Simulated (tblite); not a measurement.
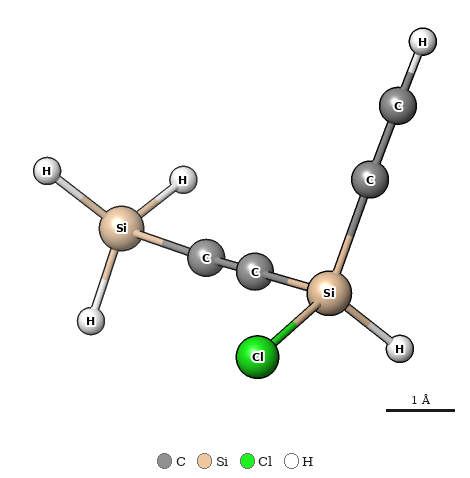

**Figure 1.** The input geometry (ball-and-stick view, seen at a tilt). Bond lengths as drawn: Cl–Si 1.99 Å, C–C 1.20 to 1.21 Å, C–H 1.05 Å, C–Si 1.84 to 1.90 Å and H–Si 1.46 to 1.47 Å.

## C₄H₅ClSi₂ (charge +1): frequency calculation

C₄H₅ClSi₂, charge +1, multiplicity 2, computed with GFN2-xTB harmonic vibrations, gas phase (tblite 0.8.0).

It belongs to a series of runs on one base structure; here: electron removed.

**The input**
```
{"job": {"kind": "ir", "xc": "GFN2-xTB", "basis": "xTB"}, "charge": 1, "multiplicity": 2}
C      3.454976     0.462359    -0.711722
C      2.617911     0.010133     0.031984
Si     1.375045    -0.696068     1.193198
Cl     1.369602     0.126980     3.008230
C     -0.287346    -0.370779     0.341435
C     -1.344513    -0.142829    -0.184360
Si    -2.963546     0.419051    -0.994006
H      4.190988     0.850333    -1.360162
H      1.349040    -2.166079     1.179993
H     -3.088292     1.870684    -1.092430
H     -3.898206    -0.151622    -0.014636
H     -2.774463    -0.212848    -2.306268
```

The first line tells a small driver script what to run in tblite; the rest is the geometry in Å.

Hardware: 1 CPU thread, shared host.

Launched with:
```bash
OMP_NUM_THREADS=1 python <driver script> task.json out
```

**The program's output**
```
mode    cm-1     km/mol
  1      10.4      0.08
  2      44.6      0.43
  3      63.8      1.24
  4      96.6      0.80
  5     114.7      1.07
  6     131.1      3.52
  7     245.6      4.54
  8     256.8      2.15
  9     262.6      2.34
 10     280.3     21.00
 11     318.1      9.26
 12     340.2     59.64
 13     381.4    234.49
 14     479.5     64.97
 15     524.2      6.87
 16     542.9     35.77
 17     610.8    105.78
 18     678.1      8.07
 19     691.8    311.06
 20     698.2     45.42
 21     702.7    128.70
 22     735.6      2.57
 23     752.6     68.00
 24    2121.9      8.52
 25    2162.7     94.37
 26    2166.3    488.33
 27    2205.2      5.10
 28    2214.7    150.11
 29    2303.7    145.00
 30    3333.6     48.85
```

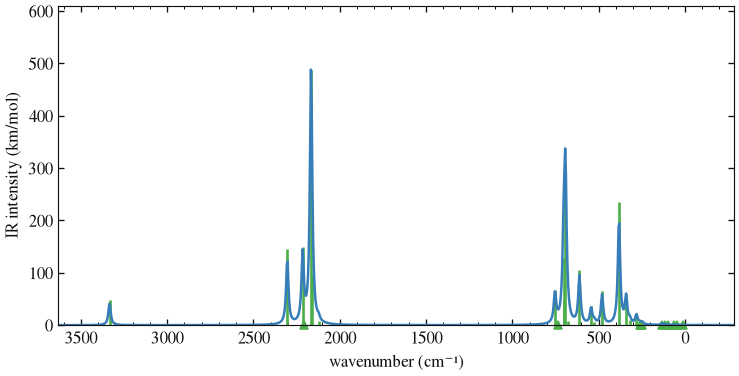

**Figure 2.** Harmonic infrared spectrum, unscaled: sticks (degenerate modes added up, dark ones marked on the axis) with a Lorentzian envelope of 16 cm⁻¹ full width, scaled to the tallest stick. 30 modes from 10 to 3334 cm⁻¹, none imaginary. The strongest line is at 2166 cm⁻¹ (488 km/mol).

**Summary**

| quantity | value |
| --- | --- |
| outcome | converged |
| total energy | −504.2026 eV |
| zero-point energy | 36.4120 kcal/mol |
| peak memory | 0.18 GiB |

Timing: the GFN2-xTB harmonic vibrations run behind this (12 atoms in its input) took 0.5 s (wall time) on one thread of Arm Neoverse V1. The machine was shared, so the time is rough.
